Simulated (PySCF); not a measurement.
**C4H6FNSi: density, localisation and related maps**

```csv
atom,x (Å),y (Å),z (Å)
N,-1.2098,-1.5644,2.2282
C,-1.2903,-1.1213,1.1786
C,-1.3888,-0.5404,-0.1404
C,-0.8065,0.8454,-0.1308
F,-1.7644,1.8016,-0.0197
C,0.4705,1.1765,-0.2007
Si,1.8825,-0.0608,-0.3359
H,-2.4445,-0.4943,-0.4237
H,-0.8468,-1.1763,-0.8443
H,0.7011,2.2320,-0.1676
H,1.6926,-0.8388,-1.5674
H,1.8736,-0.9593,0.8172
H,3.1264,0.7004,-0.4113
```

Geometry: GFN2-xTB.

The calculation used wB97X-D/def2-SVPD, SCF density, gas phase in PySCF.

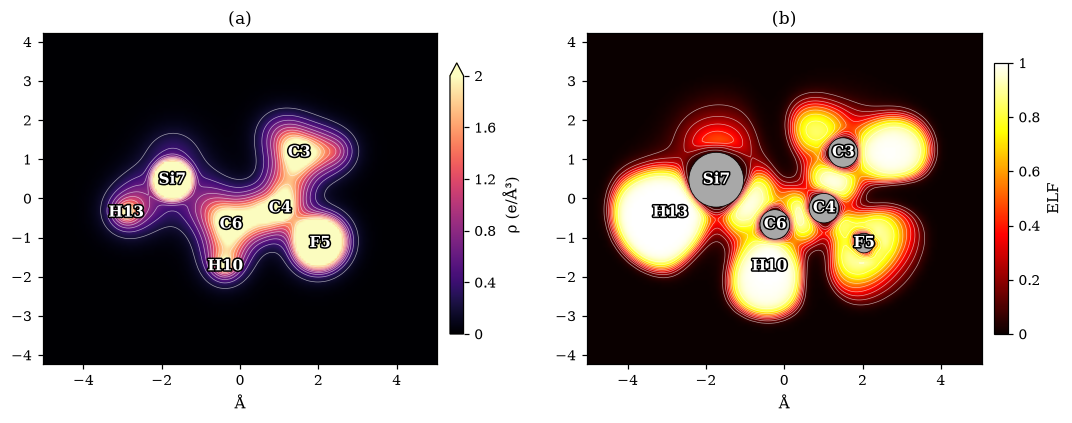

Figure 1. (a) electron density; (b) ELF on the plane of atoms C3, C4 and C6. Grey discs cover the atomic cores in the ELF map.

Q: Read the bonding off the picture.

A:
- Atoms in the plane: C, F, Si and H.
- C–C (1.32 Å): the density is about 2.3 e/Å³ at the midpoint; the ELF peaks at about 0.95 between the atoms: a short, multiple covalent bond.
- C–F (1.36 Å): ρ at the midpoint is about 2.2 e/Å³, with its minimum of 1.7 e/Å³ about 0.5 Å from C; the ELF peaks at about 0.85 between the atoms; a polar covalent bond.
- C–Si (1.88 Å): ρ is about 0.93 e/Å³ halfway; the ELF peaks at about 0.95 between the atoms (localised, covalent bonding).
- C–H (1.08 Å): ρ is about 2 e/Å³ halfway; the ELF climbs to about 1 towards the hydrogen, as it does in any bond to H; an ordinary covalent bond to hydrogen.
- C–C (1.50 Å): ρ at the midpoint is about 1.7 e/Å³; the ELF peaks at about 0.95 between the atoms, as expected for a covalent bond.
- The ELF also peaks beside F5, away from the bonds: lone-pair regions.

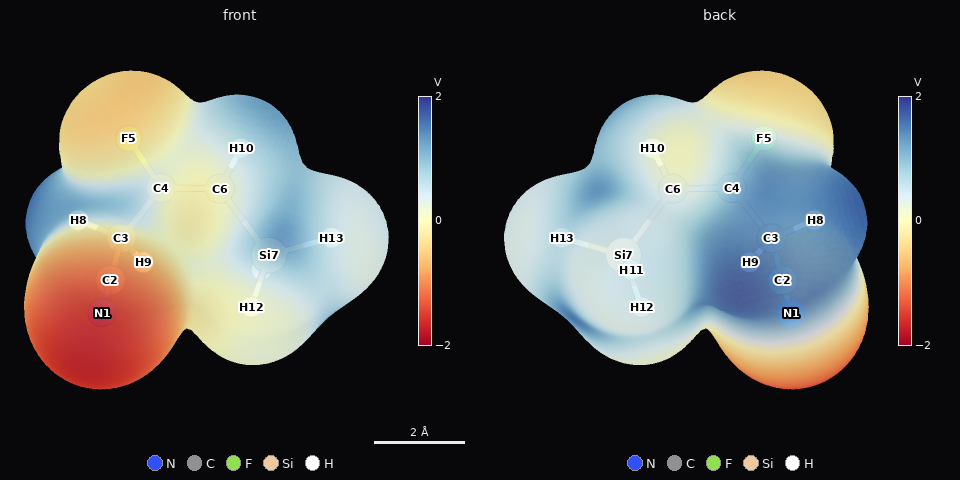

Figure 2. The electrostatic potential painted on the density surface at 0.002 e/bohr³, seen from the front and from behind; the colour scale runs from red (negative) to blue (positive).

Q: Describe the electrostatic potential map.

A: The most negative region (about −1.8 V) lies over N1, the most positive (about +1.7 V) over H8 and H9. N1 is a likely acceptor of a hydrogen bond.

The TDDFT wB97X-D/def2-SVPD run behind this (13 atoms in its input) needed 70 s on one thread of Arm Neoverse N1, with a peak memory of 0.82 GiB. The host was shared, so the time is rough.
